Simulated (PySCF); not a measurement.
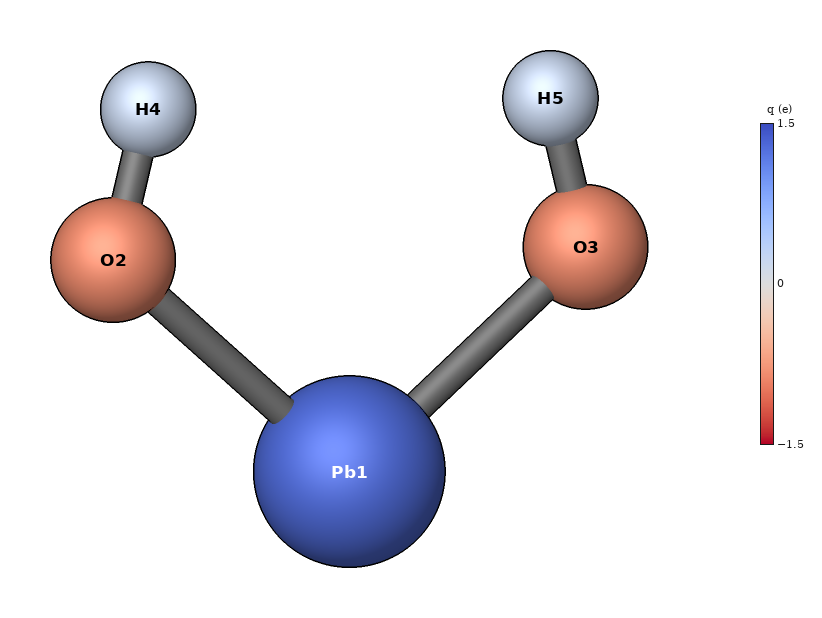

Atoms are coloured by their atomic polar tensor charges. The geometry was computed by an optimisation with PBE0/def2-TZVP with core potentials. Level of theory: RKS-based PBE0, Pb def2-TZVP with ECP60, O def2-TZVP, H def2-TZVP; scalar-relativistic core potentials; density fitting (PySCF 2.14.0).

List the atomic polar tensor charges.

| atom | value (e) |
| --- | --- |
| Pb1 | 1.26 |
| O2 | −0.84 |
| O3 | −0.84 |
| H4 | 0.21 |
| H5 | 0.21 |

The PySCF run behind this (5 atoms in its input) needed 25 s on 4 threads (processor not recorded).
